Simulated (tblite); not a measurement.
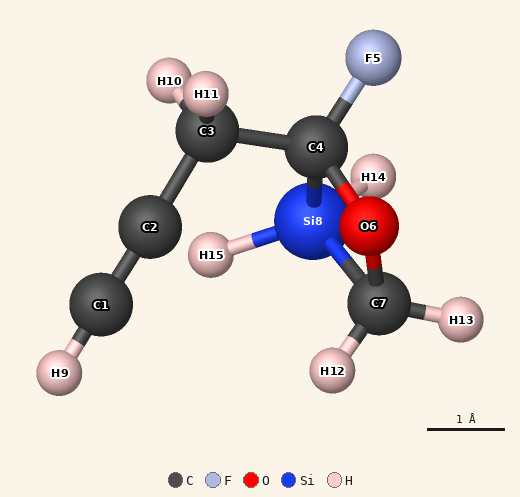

Fig. 1: The structure as given in the input (ball-and-stick view, seen at a tilt; atoms are numbered from 1 in the order of the input).

## Run report: C5H7FOSi, geometry relaxation (part 1 of 2)

The run: geometry relaxation of C5H7FOSi. Method and program: GFN2-xTB geometry optimisation, gas phase (tblite 0.8.0).

It belongs to a series of runs on one base structure; here: C replaced by Si.

**Input**
```
{"job": {"kind": "relax", "xc": "GFN2-xTB", "basis": "xTB"}, "charge": 0, "multiplicity": 1}
C      2.486000     0.303400    -0.793600
C      1.620200    -0.468700    -0.467100
C      0.606300    -1.447300    -0.054800
C     -0.673000    -0.763600     0.411900
F     -1.664700    -1.655400     0.812500
O     -0.504800     0.273000     1.317400
C     -0.815200     1.463200     0.617800
Si    -1.203200     0.461800    -0.871900
H      3.237100     0.989600    -1.069300
H      0.336900    -2.047000    -0.960600
H      1.015100    -2.109300     0.719400
H      0.097900     2.071400     0.470500
H     -1.645100     1.982800     1.123200
H     -2.608800     0.345400    -1.268800
H     -0.289000     0.608700    -2.019800
```

The first line tells a small driver script what to run in tblite; the rest is the geometry in Å.

Launched with:
```bash
OMP_NUM_THREADS=1 python <driver script> task.json out
```

**The program's output**
```
step      E/eV     max force
  0    -671.50863    4.024
  1    -671.74058    1.262
  2    -671.76543    3.447
  3    -671.85013    0.815
  4    -671.88745    0.744
  5    -671.92189    0.399
  6    -671.93202    0.326
  7    -671.94938    0.395
  8    -671.96305    0.478
  9    -671.97325    0.289
 10    -671.97931    0.223
 11    -671.98623    0.233
 12    -671.99547    0.380
 13    -672.00415    0.340
 14    -672.00930    0.183
 15    -672.01248    0.124
 16    -672.01587    0.181
 17    -672.02081    0.257
 18    -672.02599    0.224
 19    -672.02922    0.112
 20    -672.03060    0.086
 21    -672.03155    0.086
 22    -672.03266    0.080
 23    -672.03371    0.083
 24    -672.03455    0.063
 25    -672.03524    0.064
 26    -672.03596    0.067
 27    -672.03676    0.078
 28    -672.03750    0.061
 29    -672.03802    0.056
 30    -672.03841    0.056
 31    -672.03875    0.054
 32    -672.03913    0.058
 33    -672.03958    0.062
 34    -672.04014    0.061
 35    -672.04077    0.067
 36    -672.04140    0.053
 37    -672.04194    0.053
 38    -672.04238    0.051
 39    -672.04281    0.053
 40    -672.04328    0.052
 41    -672.04384    0.080
 42    -672.04451    0.094
 43    -672.04521    0.079
 44    -672.04576    0.052
 45    -672.04609    0.039
 46    -672.04631    0.043
 47    -672.04656    0.046
 48    -672.04695    0.057
 49    -672.04747    0.076
 50    -672.04804    0.065
 51    -672.04856    0.064
 52    -672.04903    0.063
 53    -672.04953    0.053
 54    -672.05004    0.063
 55    -672.05047    0.055
 56    -672.05082    0.068
 57    -672.05117    0.066
 58    -672.05161    0.058
 59    -672.05216    0.066
 60    -672.05275    0.080
 61    -672.05339    0.077
 62    -672.05414    0.080
 63    -672.05491    0.064
 64    -672.05547    0.084
 65    -672.05585    0.059
 66    -672.05619    0.136
 67    -672.05668    0.079
 68    -672.05726    0.096
 69    -672.05793    0.119
 70    -672.05823    0.106
 71    -672.05872    0.054
 72    -672.05912    0.057
 73    -672.05947    0.057
 74    -672.05970    0.056
 75    -672.05989    0.034
 76    -672.06015    0.038
 77    -672.06032    0.038
 78    -672.06047    0.033
 79    -672.06061    0.035
 80    -672.06079    0.032
 81    -672.06096    0.044
 82    -672.06110    0.048
 83    -672.06122    0.033
 84    -672.06133    0.031
 85    -672.06145    0.026
 86    -672.06153    0.027
 87    -672.06158    0.017
 88    -672.06160    0.011
 89    -672.06161    0.011
 90    -672.06164    0.018
 91    -672.06166    0.016
 92    -672.06168    0.013
 93    -672.06170    0.010
 94    -672.06171    0.011
 95    -672.06172    0.012
 96    -672.06173    0.009
```

**Trajectory as extended XYZ (Å, eV, eV/Å), 32 of the 97 frames kept, from step=0 to step=96**
```
15
Properties=species:S:1:pos:R:3:forces:R:3 step=0 energy=-671.50863
C     2.4860    0.3034   -0.7936   -0.5290  -0.4400   0.2570
C     1.6202   -0.4687   -0.4671    0.1750   0.0400   0.1640
C     0.6063   -1.4473   -0.0548    0.3770  -0.6490  -0.2230
C    -0.6730   -0.7636    0.4119    0.2190  -0.1590  -0.7720
F    -1.6647   -1.6554    0.8125    0.5200  -0.1010   0.2620
O    -0.5048    0.2730    1.3174    0.7350  -0.5360   2.2760
C    -0.8152    1.4632    0.6178    0.1070   0.9970   0.4050
Si   -1.2032    0.4618   -0.8719   -1.6060   0.5090  -3.6540
H     3.2371    0.9896   -1.0693   -0.1460  -0.1410   0.0320
H     0.3369   -2.0470   -0.9606    0.2090   0.1680   0.6800
H     1.0151   -2.1093    0.7194    0.0500   0.0810  -0.1150
H     0.0979    2.0714    0.4705   -0.4850   0.0800   0.5580
H    -1.6451    1.9828    1.1232    0.5450   0.1600  -0.0960
H    -2.6088    0.3454   -1.2688    0.0570   0.0200   0.0460
H    -0.2890    0.6087   -2.0198   -0.2270  -0.0270   0.1800
15
Properties=species:S:1:pos:R:3:forces:R:3 step=3 energy=-671.85013
C     2.4733    0.2936   -0.7856    0.0090   0.0160   0.0380
C     1.6192   -0.4798   -0.4542    0.0710  -0.1960   0.1080
C     0.6204   -1.4635   -0.0594   -0.1230   0.2840   0.2060
C    -0.6653   -0.7445    0.3828    0.1640   0.0670   0.0460
F    -1.6309   -1.6577    0.8213    0.4990   0.1020  -0.0760
O    -0.4836    0.2550    1.3732   -0.1370   0.0660  -0.8010
C    -0.8114    1.4598    0.6231   -0.0110  -0.2120   0.1440
Si   -1.2517    0.4903   -0.9707    0.0240   0.1930   0.4840
H     3.2251    0.9789   -1.0660   -0.1840  -0.1430   0.0640
H     0.3467   -2.0482   -0.9356    0.0520  -0.2910  -0.0410
H     1.0202   -2.1094    0.7187    0.0440  -0.0600   0.1390
H     0.0810    2.0819    0.5010   -0.1360   0.0580   0.3500
H    -1.6230    1.9969    1.1244    0.2750   0.0500   0.0220
H    -2.6349    0.3447   -1.2763   -0.6960  -0.0120  -0.2350
H    -0.2894    0.6100   -2.0298    0.1470   0.0790  -0.4480
15
Properties=species:S:1:pos:R:3:forces:R:3 step=6 energy=-671.93202
C     2.4645    0.2870   -0.7770    0.0590   0.0380   0.0120
C     1.6282   -0.4992   -0.4406    0.0630  -0.1340   0.0170
C     0.6216   -1.4616   -0.0504    0.1030  -0.1620  -0.0650
C    -0.6512   -0.7307    0.3627    0.0030  -0.0980  -0.1710
F    -1.5795   -1.6560    0.8206    0.0100  -0.1250  -0.0160
O    -0.4813    0.2541    1.3441    0.0560   0.0730  -0.0800
C    -0.8110    1.4497    0.6275   -0.0520   0.2860  -0.1480
Si   -1.2750    0.5157   -0.9822   -0.0790  -0.0560  -0.0390
H     3.2094    0.9668   -1.0608    0.0280   0.0460  -0.0020
H     0.3575   -2.0704   -0.9218    0.0710  -0.1360   0.0670
H     1.0227   -2.1113    0.7304   -0.1020   0.0510   0.1400
H     0.0663    2.0921    0.5438    0.1180   0.0580   0.1010
H    -1.5965    2.0081    1.1324   -0.0930   0.0030   0.1750
H    -2.6927    0.3460   -1.2972    0.1140   0.0920  -0.0260
H    -0.2873    0.6177   -2.0648   -0.3000   0.0650   0.0340
15
Properties=species:S:1:pos:R:3:forces:R:3 step=9 energy=-671.97325
C     2.4649    0.2840   -0.7671   -0.0960  -0.1510   0.0540
C     1.6530   -0.5312   -0.4329    0.2260   0.0950  -0.1530
C     0.6369   -1.4820   -0.0520   -0.0120   0.0190   0.0130
C    -0.6408   -0.7337    0.3265   -0.0140   0.0780   0.0850
F    -1.5423   -1.6743    0.8148   -0.0960   0.0150  -0.0730
O    -0.4715    0.2647    1.3019    0.0630  -0.0680   0.0810
C    -0.8183    1.4821    0.6104    0.0390  -0.1480   0.1160
Si   -1.3011    0.5255   -0.9894    0.0090   0.0450  -0.0370
H     3.2035    0.9669   -1.0568    0.0520   0.0660   0.0110
H     0.3788   -2.1149   -0.9043    0.1070  -0.1470  -0.0040
H     1.0060   -2.1048    0.7655   -0.0940   0.0280   0.0990
H     0.0748    2.1113    0.5872   -0.0440   0.0820  -0.1650
H    -1.5939    2.0151    1.1663   -0.0450  -0.0600  -0.0300
H    -2.7160    0.3635   -1.3166    0.0910   0.0750   0.0300
H    -0.3385    0.6357   -2.0866   -0.1870   0.0710  -0.0260
15
Properties=species:S:1:pos:R:3:forces:R:3 step=12 energy=-671.99547
C     2.4741    0.2802   -0.7636    0.2360   0.1820  -0.0990
C     1.6776   -0.5521   -0.4458   -0.2770  -0.2420   0.0960
C     0.6447   -1.4908   -0.0532    0.0160   0.0080   0.0200
C    -0.6370   -0.7312    0.3184    0.0890  -0.0700  -0.0680
F    -1.5446   -1.6792    0.7986    0.0200   0.1540  -0.0810
O    -0.4564    0.2616    1.2958    0.0500  -0.0390   0.0690
C    -0.8164    1.4831    0.6174    0.0270  -0.0580   0.0600
Si   -1.3080    0.5333   -0.9863    0.0550   0.0650   0.1930
H     3.2078    0.9760   -1.0521   -0.0540  -0.0680   0.0480
H     0.4067   -2.1567   -0.8933    0.0580   0.0320   0.1420
H     0.9811   -2.0938    0.7973   -0.0030   0.0850  -0.0310
H     0.0711    2.1300    0.5777   -0.1900  -0.0660  -0.0780
H    -1.6019    2.0048    1.1781    0.0880  -0.1000  -0.0690
H    -2.7092    0.3854   -1.3197   -0.1830   0.0300   0.0120
H    -0.3940    0.6574   -2.1025    0.0710   0.0860  -0.2140
15
Properties=species:S:1:pos:R:3:forces:R:3 step=15 energy=-672.01248
C     2.4819    0.2718   -0.7605   -0.0280  -0.0790  -0.0020
C     1.6935   -0.5761   -0.4526   -0.0310   0.0920   0.0480
C     0.6542   -1.4994   -0.0500    0.0290  -0.0110   0.0360
C    -0.6228   -0.7294    0.3025    0.0370  -0.0010  -0.0450
F    -1.5386   -1.6682    0.7758   -0.0560   0.0550  -0.0480
O    -0.4352    0.2525    1.2946    0.0400   0.0080  -0.0980
C    -0.8129    1.4727    0.6295   -0.0580   0.0050  -0.0680
Si   -1.3152    0.5509   -0.9809    0.0060  -0.0530  -0.0970
H     3.2066    0.9770   -1.0430    0.0000  -0.0490   0.0170
H     0.4378   -2.1948   -0.8671   -0.0460   0.0170   0.0420
H     0.9619   -2.0762    0.8257    0.1150   0.0320   0.0340
H     0.0490    2.1428    0.5678    0.0260  -0.0510  -0.0070
H    -1.5984    1.9880    1.1857   -0.0410  -0.0650   0.0790
H    -2.7272    0.4090   -1.3211    0.0200   0.0310   0.1070
H    -0.4391    0.6874   -2.1398   -0.0130   0.0690   0.0020
15
Properties=species:S:1:pos:R:3:forces:R:3 step=19 energy=-672.02922
C     2.4922    0.2493   -0.7617   -0.0270  -0.0110   0.0170
C     1.6940   -0.5835   -0.4438    0.0950   0.0120  -0.0410
C     0.6695   -1.5133   -0.0344   -0.0550  -0.0070   0.0160
C    -0.6012   -0.7286    0.2729   -0.0990   0.0380   0.0350
F    -1.5525   -1.6396    0.7352   -0.0660  -0.0470  -0.0050
O    -0.4018    0.2471    1.2628   -0.0350   0.0190  -0.0150
C    -0.8250    1.4647    0.6226    0.0170  -0.0100  -0.0030
Si   -1.3178    0.5543   -0.9969   -0.0090   0.0370  -0.0620
H     3.2084    0.9642   -1.0293    0.0830   0.0240  -0.0380
H     0.4582   -2.2323   -0.8271    0.0150  -0.0770  -0.0350
H     0.9780   -2.0470    0.8672    0.0600  -0.0190   0.0310
H     0.0300    2.1408    0.5532    0.0010   0.0640   0.0160
H    -1.6063    1.9468    1.2152   -0.0070  -0.0200  -0.0230
H    -2.7422    0.4423   -1.2876    0.0040  -0.0410   0.0770
H    -0.4879    0.7426   -2.1814    0.0260   0.0370   0.0290
15
Properties=species:S:1:pos:R:3:forces:R:3 step=22 energy=-672.03266
C     2.4950    0.2494   -0.7623    0.0370   0.0420  -0.0080
C     1.6973   -0.5847   -0.4456   -0.0500  -0.0560  -0.0030
C     0.6671   -1.5148   -0.0319    0.0420   0.0040  -0.0250
C    -0.6079   -0.7279    0.2728    0.0360  -0.0590  -0.0400
F    -1.5651   -1.6391    0.7294    0.0030   0.0180  -0.0080
O    -0.4027    0.2478    1.2592   -0.0390  -0.0170   0.0150
C    -0.8251    1.4642    0.6198    0.0050   0.0370  -0.0100
Si   -1.3166    0.5567   -1.0023    0.0050   0.0150   0.0530
H     3.2170    0.9627   -1.0316   -0.0070  -0.0620  -0.0040
H     0.4608   -2.2409   -0.8245    0.0220   0.0120   0.0590
H     0.9876   -2.0442    0.8722   -0.0230   0.0310  -0.0490
H     0.0274    2.1456    0.5510   -0.0270   0.0270   0.0380
H    -1.6095    1.9386    1.2148   -0.0030   0.0150  -0.0410
H    -2.7422    0.4406   -1.2719   -0.0440  -0.0400   0.0370
H    -0.4875    0.7538   -2.1823    0.0440   0.0330  -0.0140
15
Properties=species:S:1:pos:R:3:forces:R:3 step=25 energy=-672.03524
C     2.4968    0.2478   -0.7611   -0.0180  -0.0460   0.0040
C     1.7009   -0.5906   -0.4490   -0.0030   0.0340  -0.0340
C     0.6702   -1.5167   -0.0311   -0.0010   0.0090  -0.0050
C    -0.6082   -0.7306    0.2647    0.0310   0.0390  -0.0110
F    -1.5717   -1.6361    0.7205    0.0430   0.0120  -0.0360
O    -0.4063    0.2460    1.2535    0.0020  -0.0010  -0.0050
C    -0.8254    1.4662    0.6165   -0.0200  -0.0110   0.0170
Si   -1.3182    0.5632   -1.0059    0.0070  -0.0320  -0.0090
H     3.2246    0.9527   -1.0340    0.0080  -0.0310  -0.0080
H     0.4687   -2.2536   -0.8125    0.0050  -0.0050  -0.0030
H     0.9940   -2.0366    0.8757   -0.0340   0.0160   0.0120
H     0.0207    2.1558    0.5580    0.0090  -0.0120   0.0230
H    -1.6125    1.9331    1.2115   -0.0470   0.0360  -0.0220
H    -2.7516    0.4354   -1.2523    0.0470  -0.0230   0.0220
H    -0.4862    0.7723   -2.1877   -0.0290   0.0130   0.0560
15
Properties=species:S:1:pos:R:3:forces:R:3 step=28 energy=-672.03750
C     2.5006    0.2419   -0.7612    0.0280  -0.0130  -0.0280
C     1.7013   -0.5951   -0.4576    0.0070  -0.0060   0.0020
C     0.6738   -1.5177   -0.0318   -0.0370  -0.0010   0.0150
C    -0.6026   -0.7287    0.2548   -0.0270   0.0440   0.0320
F    -1.5715   -1.6314    0.7044    0.0190  -0.0260  -0.0270
O    -0.4081    0.2448    1.2483    0.0250   0.0330   0.0200
C    -0.8292    1.4681    0.6165   -0.0190  -0.0100   0.0060
Si   -1.3174    0.5642   -1.0063    0.0010   0.0310  -0.0040
H     3.2331    0.9385   -1.0371    0.0360   0.0160  -0.0220
H     0.4781   -2.2674   -0.8008   -0.0250  -0.0080  -0.0420
H     0.9913   -2.0252    0.8825    0.0070   0.0010   0.0520
H     0.0148    2.1624    0.5666   -0.0150  -0.0430   0.0150
H    -1.6241    1.9326    1.2047   -0.0130   0.0000  -0.0060
H    -2.7514    0.4277   -1.2310    0.0090  -0.0300  -0.0070
H    -0.4931    0.7932   -2.1852    0.0020   0.0130  -0.0070
15
Properties=species:S:1:pos:R:3:forces:R:3 step=31 energy=-672.03875
C     2.5049    0.2378   -0.7653    0.0320  -0.0100  -0.0300
C     1.7005   -0.5949   -0.4621    0.0140  -0.0150   0.0170
C     0.6717   -1.5163   -0.0316    0.0330   0.0090   0.0030
C    -0.6029   -0.7244    0.2558    0.0160  -0.0280  -0.0030
F    -1.5707   -1.6324    0.6960   -0.0130  -0.0080   0.0100
O    -0.4100    0.2474    1.2510   -0.0220  -0.0120   0.0090
C    -0.8332    1.4684    0.6176   -0.0050   0.0140   0.0140
Si   -1.3154    0.5667   -1.0060   -0.0010   0.0160   0.0080
H     3.2413    0.9317   -1.0425   -0.0010  -0.0150  -0.0110
H     0.4764   -2.2686   -0.8013   -0.0260   0.0400   0.0250
H     0.9913   -2.0203    0.8862   -0.0090   0.0160  -0.0090
H     0.0117    2.1600    0.5728    0.0010   0.0070   0.0040
H    -1.6323    1.9347    1.1979   -0.0100  -0.0090   0.0250
H    -2.7483    0.4162   -1.2210   -0.0140  -0.0210  -0.0280
H    -0.4895    0.8019   -2.1807    0.0080   0.0150  -0.0330
15
Properties=species:S:1:pos:R:3:forces:R:3 step=34 energy=-672.04014
C     2.5147    0.2278   -0.7754   -0.0130  -0.0360  -0.0010
C     1.7060   -0.5979   -0.4632    0.0430   0.0200  -0.0050
C     0.6746   -1.5136   -0.0290   -0.0070   0.0280   0.0110
C    -0.6004   -0.7217    0.2544   -0.0140   0.0200  -0.0200
F    -1.5688   -1.6350    0.6866    0.0000   0.0260   0.0070
O    -0.4143    0.2483    1.2533   -0.0530  -0.0290  -0.0100
C    -0.8394    1.4702    0.6217    0.0040  -0.0160   0.0120
Si   -1.3151    0.5739   -1.0068    0.0080  -0.0470  -0.0230
H     3.2509    0.9219   -1.0508    0.0140  -0.0120  -0.0230
H     0.4707   -2.2659   -0.7961    0.0090   0.0150   0.0290
H     0.9898   -2.0115    0.8933    0.0050  -0.0100  -0.0220
H     0.0071    2.1588    0.5825    0.0000   0.0450  -0.0020
H    -1.6424    1.9344    1.1984    0.0040  -0.0110   0.0350
H    -2.7493    0.4012   -1.2172    0.0430   0.0040  -0.0280
H    -0.4887    0.8170   -2.1848   -0.0420   0.0050   0.0380
15
Properties=species:S:1:pos:R:3:forces:R:3 step=37 energy=-672.04194
C     2.5318    0.2109   -0.7908    0.0100   0.0180   0.0050
C     1.7185   -0.6045   -0.4656   -0.0300   0.0040   0.0100
C     0.6793   -1.5072   -0.0241   -0.0250   0.0010   0.0070
C    -0.5977   -0.7168    0.2483   -0.0150   0.0200   0.0240
F    -1.5682   -1.6340    0.6708    0.0030   0.0130  -0.0170
O    -0.4263    0.2459    1.2547   -0.0020   0.0300   0.0180
C    -0.8481    1.4717    0.6287   -0.0160  -0.0080  -0.0240
Si   -1.3135    0.5786   -1.0081   -0.0050   0.0000   0.0140
H     3.2677    0.9055   -1.0657    0.0260  -0.0240  -0.0350
H     0.4683   -2.2651   -0.7817    0.0350  -0.0260  -0.0130
H     0.9865   -1.9979    0.9037    0.0280  -0.0230   0.0000
H    -0.0021    2.1648    0.5944   -0.0500  -0.0080   0.0150
H    -1.6564    1.9292    1.2053    0.0380  -0.0100   0.0080
H    -2.7441    0.3831   -1.2152    0.0140   0.0110  -0.0340
H    -0.5000    0.8436   -2.1881   -0.0120   0.0020   0.0220
15
Properties=species:S:1:pos:R:3:forces:R:3 step=40 energy=-672.04328
C     2.5435    0.2001   -0.8004   -0.0080   0.0080   0.0130
C     1.7233   -0.6054   -0.4662   -0.0240   0.0230   0.0000
C     0.6800   -1.5021   -0.0195    0.0390  -0.0230  -0.0030
C    -0.5974   -0.7112    0.2480    0.0280  -0.0370   0.0130
F    -1.5691   -1.6311    0.6581   -0.0310  -0.0160   0.0080
O    -0.4361    0.2474    1.2589    0.0340  -0.0010   0.0020
C    -0.8567    1.4715    0.6312   -0.0150   0.0220   0.0260
Si   -1.3127    0.5811   -1.0078   -0.0130   0.0220   0.0160
H     3.2835    0.8887   -1.0823    0.0030  -0.0460  -0.0240
H     0.4711   -2.2660   -0.7731    0.0240   0.0050  -0.0040
H     0.9894   -1.9918    0.9091    0.0090   0.0020  -0.0030
H    -0.0152    2.1685    0.6043    0.0030   0.0040  -0.0070
H    -1.6622    1.9247    1.2114   -0.0410   0.0230   0.0120
H    -2.7383    0.3711   -1.2188   -0.0350   0.0090  -0.0360
H    -0.5073    0.8624   -2.1862    0.0270   0.0060  -0.0130
15
Properties=species:S:1:pos:R:3:forces:R:3 step=43 energy=-672.04521
C     2.5588    0.1852   -0.8124   -0.0330  -0.0250   0.0090
C     1.7260   -0.6022   -0.4660    0.0410   0.0140  -0.0200
C     0.6857   -1.4978   -0.0123   -0.0120   0.0130   0.0080
C    -0.5934   -0.7072    0.2498   -0.0270   0.0040  -0.0370
F    -1.5726   -1.6295    0.6417    0.0030   0.0010   0.0350
O    -0.4445    0.2500    1.2652    0.0220  -0.0440  -0.0340
C    -0.8730    1.4741    0.6401    0.0060  -0.0130   0.0580
Si   -1.3149    0.5886   -1.0050   -0.0020  -0.0170  -0.0190
H     3.3081    0.8545   -1.1133    0.0060  -0.0120  -0.0130
H     0.4799   -2.2661   -0.7625    0.0100   0.0140  -0.0070
H     0.9966   -1.9842    0.9168    0.0110   0.0080   0.0180
H    -0.0352    2.1742    0.6200    0.0350   0.0270  -0.0290
H    -1.6773    1.9235    1.2236   -0.0780   0.0090   0.0080
H    -2.7361    0.3551   -1.2350    0.0040   0.0230  -0.0100
H    -0.5128    0.8899   -2.1839    0.0150  -0.0020   0.0330
15
Properties=species:S:1:pos:R:3:forces:R:3 step=46 energy=-672.04631
C     2.5654    0.1787   -0.8188    0.0110   0.0050  -0.0180
C     1.7276   -0.6001   -0.4669   -0.0010  -0.0280   0.0050
C     0.6872   -1.4939   -0.0090   -0.0090   0.0040  -0.0070
C    -0.5944   -0.7061    0.2496   -0.0070   0.0040  -0.0020
F    -1.5749   -1.6292    0.6390    0.0200   0.0040   0.0220
O    -0.4476    0.2483    1.2674    0.0020   0.0130  -0.0020
C    -0.8808    1.4749    0.6492   -0.0080  -0.0080  -0.0240
Si   -1.3154    0.5906   -1.0029   -0.0060   0.0140   0.0090
H     3.3208    0.8358   -1.1312    0.0000  -0.0010  -0.0030
H     0.4844   -2.2620   -0.7599    0.0020  -0.0020  -0.0040
H     1.0011   -1.9803    0.9199   -0.0090   0.0250   0.0050
H    -0.0425    2.1779    0.6244   -0.0300  -0.0140   0.0060
H    -1.6916    1.9238    1.2290    0.0100  -0.0400  -0.0110
H    -2.7331    0.3488   -1.2459    0.0020   0.0250  -0.0010
H    -0.5106    0.9009   -2.1770    0.0240  -0.0010   0.0260
```

The GFN2-xTB geometry optimisation behind this (15 atoms in its input) took 1.1 s of wall time on one thread of Arm Neoverse N1, with a peak memory of 0.18 GiB. The host was shared with other jobs, which can slow a run.
